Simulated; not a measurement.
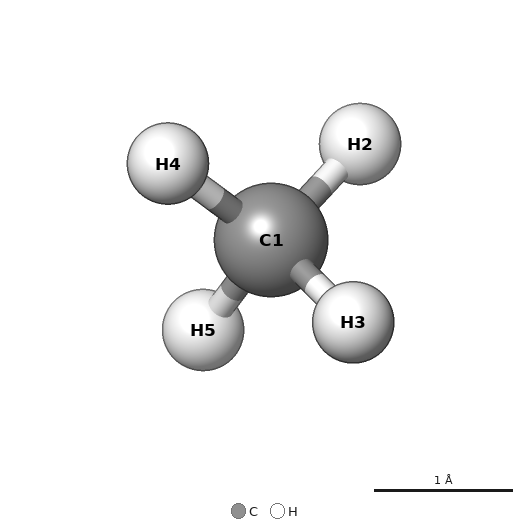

The view is orthographic, and the bar gives the scale. The computed structure is the end point of a PBE0-D4/def2-TZVP optimisation.

Give an XYZ file in the frame of the picture: x to the right, y up, z towards the viewer, origin at the mean of the atomic positions.

```xyz
5
CH4
C    0.00   0.00   0.00
H    0.65   0.70  -0.53
H    0.60  -0.60   0.69
H   -0.75   0.56   0.56
H   -0.49  -0.65  -0.72
```

Run time: a run of the PBE0-D4/def2-TZVP relaxation behind this (5 atoms in its input) needed 0.6 s of wall time on 4 threads of Arm Neoverse V2. The host was shared, so the time is rough. The program was a development build.
